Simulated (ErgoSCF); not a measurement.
# C3H5Br (allyl bromide) at HF/6-31G(d) (spherical functions)

What is the electronic atomisation energy of C3H5Br (allyl bromide) at HF/6-31G* (spherical functions)? 

Program for the calculation: ErgoSCF 3.8.

12 further runs of the same task are left out: 4 that didn't finish, 8 set aside as unsound or not needed.

### 1 Starting point

C3H5Br has 9 atoms, charge 0, and is taken as a singlet. As SMILES, `C=CCBr`. The coordinates come from a GFN2-xTB relaxation. This is one conformer, not always the lowest.

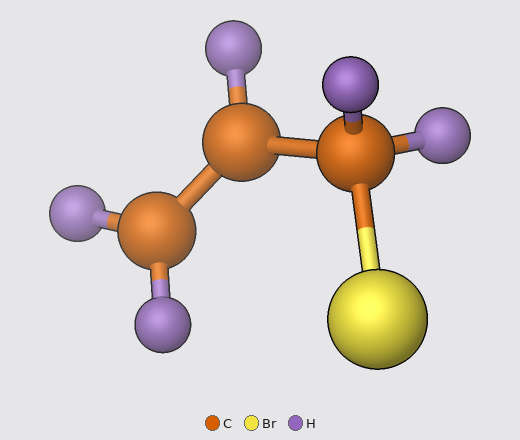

Viewed from a chosen angle; carbon orange, bromine yellow, hydrogen purple.

### 2 A single-point energy at HF/6-31G(d) (spherical functions)

molecule.xyz reads:

```xyz
9
C3H5Br
C     -0.594420     1.256080    -0.127750
C      0.409200     0.407590    -0.221360
C      0.400370    -1.040100     0.135340
Br    -1.311880    -1.701270     0.795860
H     -1.565290     0.960360     0.234170
H     -0.484450     2.287300    -0.413690
H      1.376270     0.730370    -0.589710
H      0.641810    -1.653170    -0.735490
H      1.128390    -1.247150     0.922620
```

input.ego reads:

```
set_nthreads("env")
molecule "molecule.xyz"
tmpdir = "."
scf.output_mulliken_pop = 1
basis = "6-31G*"
charge = 0
scf.use_diagonalization = 1
scf.max_number_of_iterations = 120
run "HF"
```

The basis set 6-31G* is read from a file made from the Basis Set Exchange's data (not shown).

Run with:

```
$ ergo < input.ego
```

Standard output:

```text
[...]
INSC SCF_general constructor, number of basis functions: 84
[...]
INSC Energy   1 =      -1370.19895202911
[...]
INDE E_LUMO =          0.15663846700
[...]
INSC Energy  19 =      -2688.58805841169  ( diff     -0.000000000004547 )
[...]
RESC CONVERGED after  19 iterations.
RESC FINAL ENERGY:      -2688.58805841169
[...]
INSC SCF: dipole_moment_x [atomic units] =       0.73032585
INSC SCF: dipole_moment_y [atomic units] =       0.36363777
INSC SCF: dipole_moment_z [atomic units] =      -0.30218916
[...]
```

It took 89 s on 1 thread of Arm Neoverse N1, shared host; peak memory 0.26 GiB.

### 3 The Br atom

ergo.in reads:

```
set_nthreads(1)
molecule_inline Angstrom
Br       0.000000       0.000000       0.000000
EOF
scf.use_diagonalization = 1
spin_polarization = 1
basis = "6-31G*"
scf.output_mulliken_pop = 1
scf.max_number_of_iterations = 120
tmpdir = "."
run "HF"
```

The basis set 6-31G* is read from a file made from the Basis Set Exchange's data (not shown).

Run with:

```
$ ergo < ergo.in
```

Standard output:

```text
[...]
INSC SCF_general constructor, number of basis functions: 32
[...]
INSC Energy   1 =      -1854.62293672106
[...]
INDE E_LUMO =         -0.04896987281
[...]
INSC Energy  11 =      -2572.08380893179  ( diff     -0.000000000003638 )
[...]
RESC CONVERGED after  11 iterations.
RESC FINAL ENERGY:      -2572.08380893179
RESC FINAL <S2> =          0.75564723128
[...]
INSC SCF: dipole_moment_x [atomic units] =      -0.00000000
INSC SCF: dipole_moment_y [atomic units] =      -0.00000000
INSC SCF: dipole_moment_z [atomic units] =      -0.00000000
[...]
```

It took 6.9 s on 1 thread of Arm Neoverse N1, shared host; peak memory 0.26 GiB.

### 4 The C atom at the same level

ergo.in reads:

```
set_nthreads(1)
molecule_inline
C      0.00000000     0.00000000     0.00000000
EOF
tmpdir = "."
scf.output_mulliken_pop = 1
scf.max_number_of_iterations = 120
scf.use_diagonalization = 1
spin_polarization = 2
basis = "6-31G*"
run "HF"
```

The basis set 6-31G* is read from a file made from the Basis Set Exchange's data (not shown).

Run the same way, it converges to -37.68058 Eh (log not shown).

### 5 The H atom, same level

run.inp reads:

```
set_nthreads("env")
molecule_inline
H    0.00000000   0.00000000   0.00000000
EOF
scf.use_diagonalization = 1
charge = 0
scf.max_number_of_iterations = 120
tmpdir = "."
scf.output_mulliken_pop = 1
basis = "6-31G*"
spin_polarization = 1
run "HF"
```

The basis set 6-31G* is read from a file made from the Basis Set Exchange's data (not shown).

Run the same way, it converges to -0.49823 Eh (log not shown).

### 6 Summary of results

Level: HF/6-31G* (spherical functions).

```
                     quantity           value
       molecule: total energy  -2688.58806 Eh
      molecule: dipole moment          2.21 D
        Br atom: total energy  -2572.08381 Eh
       Br atom: dipole moment          0.00 D
                Br atom: ⟨S²⟩           0.756
         C atom: total energy    -37.68058 Eh
        C atom: dipole moment          0.00 D
                 C atom: ⟨S²⟩           2.005
         H atom: total energy     -0.49823 Eh
        H atom: dipole moment          0.00 D
                 H atom: ⟨S²⟩           0.750
electronic atomisation energy       26.432 eV
```

In words: Taking the molecule apart into free atoms costs 26.43 eV (610 kcal/mol), before zero-point energy and without spin-orbit coupling. Hartree–Fock lacks the correlation of the bonding pairs, which as a rule makes this value much too low; in minimal bases other errors can mask that. Mulliken charges (molecule) run from -0.41 on C3 to +0.23 on H9; they depend strongly on the basis.
